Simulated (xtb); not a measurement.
## Frequency calculation, with input and output: C2H5Si2 (part 1 of 2)

C2H5Si2, multiplicity 2, SMILES C#C[SiH2][SiH2], computed with GFN2-xTB (xtb 6.7.1).

The geometry was optimised with GFN2-xTB.

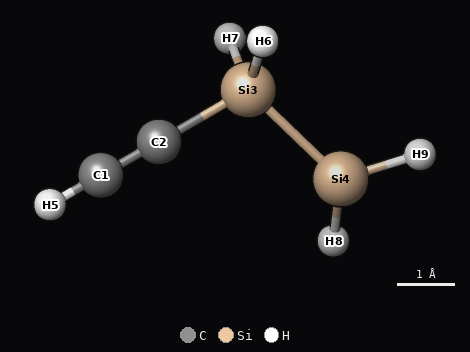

**Figure 1.** The input geometry (ball-and-stick view, seen at a tilt; atoms are numbered from 1 in the order of the input). Bond lengths as drawn: C–C 1.20 Å, C–H 1.05 Å, C–Si 1.85 Å, H–Si 1.46 to 1.48 Å and Si–Si 2.28 Å.

**The input (struc.tmol)**
```
$coord
      2.245939499118      1.169230245090     -4.120094280477  c
      1.486382980586      1.118207639725     -1.980584156698  c
      0.331174503341      1.056356903666      1.323620869472  si
     -2.622788682891     -2.063958873316      1.523629482502  si
      2.908968807204      1.210161712949     -5.995080541330  h
     -0.845463468158      3.528439928117      1.830691080492  h
      2.651096780237      0.949700761192      2.873687620457  h
     -2.006794658046     -4.640071320929      0.722461194706  h
     -4.148477966868     -2.328048099233      3.821649833614  h
$end
```

**File .CHRG**
```
0
```

**File .UHF**
```
1
```

**File detailed.inp**
```
$hess
   step=0.005
$end
```

Command:
```bash
xtb struc.tmol --hess -I detailed.inp | tee out.txt
```

**What the program printed**
```
* xtb version 6.7.1
   ID    Z sym.   atoms
    1    6 c      1, 2
    2   14 si     3, 4
    3    1 h      5-9

           -------------------------------------------------
          |                Calculation Setup                |
           -------------------------------------------------

          program call               : xtb struc.tmol --hess -I detailed.inp
          coordinate file            : struc.tmol
          omp threads                :                     1

           -------------------------------------------------
          |                 G F N 2 - x T B                 |
           -------------------------------------------------

      * Hamiltonian:
        H0-scaling (s, p, d)           1.850000    2.230000    2.230000
        zeta-weighting                 0.500000
      * Dispersion:
        s8                             2.700000
        a1                             0.520000
        a2                             5.000000
        s9                             5.000000
      * Repulsion:
        kExp                           1.500000    1.000000
        rExp                           1.000000
      * Coulomb:
        alpha                          2.000000
        third order                    shell-resolved
        anisotropic                    true
        a3                             3.000000
        a5                             4.000000
        cn-shift                       1.200000
        cn-exp                         4.000000
        max-rad                        5.000000

          ...................................................
          :                      SETUP                      :
          :.................................................:
          :  # basis functions                  33          :
          :  # atomic orbitals                  31          :
          :  # shells                           15          :
          :  # electrons                        21          :
          :  max. iterations                   250          :
          :  Hamiltonian                  GFN2-xTB          :
          :  restarted?                      false          :
          :  GBSA solvation                  false          :
          :  PC potential                    false          :
          :  electronic temp.          300.0000000     K    :
          :  accuracy                    1.0000000          :
          :  -> integral cutoff          0.2500000E+02      :
          :  -> integral neglect         0.1000000E-07      :
          :  -> SCF convergence          0.1000000E-05 Eh   :
          :  -> wf. convergence          0.1000000E-03 e    :
          :  Broyden damping             0.4000000          :
          :  net charge                          0          :
          :  unpaired electrons                  1          :
          ...................................................

 iter      E             dE          RMSdq      gap      omega  full diag
   1    -10.2913988 -0.102914E+02  0.787E+00    2.43       0.0  T
   2    -10.3300555 -0.386568E-01  0.472E+00    2.10       1.0  T
   3    -10.3241306  0.592494E-02  0.208E+00    2.21       1.0  T
   4    -10.3325435 -0.841293E-02  0.109E+00    1.97       1.0  T
   5    -10.3331247 -0.581203E-03  0.568E-01    2.08       1.0  T
   6    -10.3324278  0.696906E-03  0.501E-01    2.11       1.0  T
   7    -10.3343948 -0.196700E-02  0.140E-01    2.09       1.0  T
   8    -10.3344026 -0.779281E-05  0.230E-02    2.09       1.4  T
   9    -10.3344028 -0.185119E-06  0.153E-02    2.09       2.2  T
  10    -10.3344028 -0.133926E-07  0.494E-03    2.09       6.7  T
  11    -10.3344029 -0.409161E-07  0.109E-03    2.09      30.7  T
  12    -10.3344029 -0.260559E-08  0.728E-04    2.09      45.8  T
  13    -10.3344029 -0.527841E-09  0.150E-04    2.09     222.7  T

   *** convergence criteria satisfied after 13 iterations ***

         #    Occupation            Energy/Eh            Energy/eV
      -------------------------------------------------------------
         1        2.0000           -0.7373740             -20.0650
       ...           ...                  ...                  ...
         5        2.0000           -0.4255262             -11.5792
         6        2.0000           -0.4231885             -11.5155
         7        2.0000           -0.4168725             -11.3437
         8        2.0000           -0.4084134             -11.1135
         9        2.0000           -0.4020631             -10.9407
        10        2.0000           -0.3725458             -10.1375
        11        1.0000           -0.2806746              -7.6375 (HOMO)
        12                         -0.2037948              -5.5455 (LUMO)
        13                         -0.1966424              -5.3509
        14                         -0.1892562              -5.1499
        15                         -0.1588048              -4.3213
        16                         -0.1481878              -4.0324
       ...                                ...                  ...
        31                          1.3794795              37.5375
      -------------------------------------------------------------
                  HL-Gap            0.0768798 Eh            2.0920 eV
             Fermi-level           -0.2844225 Eh           -7.7395 eV

 SCC (total)                   0 d,  0 h,  0 min,  0.014 sec
 SCC setup                      ...        0 min,  0.000 sec (  1.144%)
 Dispersion                     ...        0 min,  0.000 sec (  0.533%)
 classical contributions        ...        0 min,  0.000 sec (  0.171%)
 integral evaluation            ...        0 min,  0.002 sec ( 15.439%)
 iterations                     ...        0 min,  0.007 sec ( 52.399%)
 molecular gradient             ...        0 min,  0.004 sec ( 28.288%)
 printout                       ...        0 min,  0.000 sec (  1.877%)

         :::::::::::::::::::::::::::::::::::::::::::::::::::::
         ::                     SUMMARY                     ::
         :::::::::::::::::::::::::::::::::::::::::::::::::::::
         :: total energy             -10.140990392424 Eh    ::
         :: gradient norm              0.000132173861 Eh/a0 ::
         :: HOMO-LUMO gap              2.092005342413 eV    ::
         ::.................................................::
         :: SCC energy               -10.334398421206 Eh    ::
         :: -> isotropic ES            0.014998474598 Eh    ::
         :: -> anisotropic ES         -0.000528288435 Eh    ::
         :: -> anisotropic XC          0.012195402908 Eh    ::
         :: -> dispersion             -0.006148961203 Eh    ::
         :: repulsion energy           0.193408028782 Eh    ::
         :: add. restraining           0.000000000000 Eh    ::
         :: total charge               0.000000000000 e     ::
         :::::::::::::::::::::::::::::::::::::::::::::::::::::

           -------------------------------------------------
          |                Numerical Hessian                |
           -------------------------------------------------
step length          :   0.00500
SCC accuracy         :   0.30000
Hessian scale factor :   1.00000
frozen atoms in %    :   0.00000    0
RMS gradient         :   0.00013
estimated CPU  time      0.01 min

writing file <hessian>.

 projected vibrational frequencies (cm⁻¹)
eigval :       -0.00    -0.00    -0.00     0.00     0.00     0.00
eigval :       76.69    97.93   206.16   246.38   356.41   385.19
eigval :      429.75   508.20   554.53   643.58   670.11   680.00
eigval :      699.10   803.75   831.35  2104.83  2156.02  2207.84
eigval :     2209.78  2229.49  3347.75
           -------------------------------------------------
          |                Property Printout                |
           -------------------------------------------------

    * Orbital Energies and Occupations

         #    Occupation            Energy/Eh            Energy/eV
      -------------------------------------------------------------
         1        2.0000           -0.7373745             -20.0650
         2        2.0000           -0.6236511             -16.9704
         3        2.0000           -0.5873326             -15.9821
         4        2.0000           -0.5020417             -13.6612
         5        2.0000           -0.4255265             -11.5792
         6        2.0000           -0.4231887             -11.5156
         7        2.0000           -0.4168730             -11.3437
         8        2.0000           -0.4084140             -11.1135
         9        2.0000           -0.4020637             -10.9407
        10        2.0000           -0.3725460             -10.1375
        11        1.0000           -0.2806747              -7.6375 (HOMO)
        12                         -0.2037954              -5.5456 (LUMO)
        13                         -0.1966430              -5.3509
        14                         -0.1892566              -5.1499
        15                         -0.1588052              -4.3213
        16                         -0.1481882              -4.0324
        17                         -0.1280258              -3.4838
        18                         -0.1155622              -3.1446
        19                         -0.0856271              -2.3300
        20                         -0.0645962              -1.7578
        21                         -0.0291695              -0.7937
        22                          0.0195712               0.5326
       ...                                ...                  ...
        31                          1.3794788              37.5375
      -------------------------------------------------------------
                  HL-Gap            0.0768794 Eh            2.0920 eV
             Fermi-level           -0.2844227 Eh           -7.7395 eV

     #   Z          covCN         q      C6AA      α(0)
     1   6 c        1.910    -0.091    33.608     9.362
     2   6 c        1.861    -0.144    35.217     9.586
     3  14 si       3.664     0.365   100.783    19.241
     4  14 si       2.788     0.266   185.050    29.866
     5   1 h        0.928     0.059     2.208     2.323
     6   1 h        0.915    -0.131     6.796     4.078
     7   1 h        0.914    -0.111     5.986     3.827
     8   1 h        0.918    -0.102     5.643     3.715
     9   1 h        0.918    -0.111     5.948     3.814

 Mol. C6AA /au·bohr⁶  :       2147.249176
 Mol. C8AA /au·bohr⁸  :      90121.167050
 Mol. α(0) /au        :         85.812560
```

Cost: the xtb run behind this (9 atoms in its input) took 0.6 s of wall time on one thread of Intel Xeon at 2.5 GHz (Skylake/Cascade Lake). The host was shared, so the time is rough.
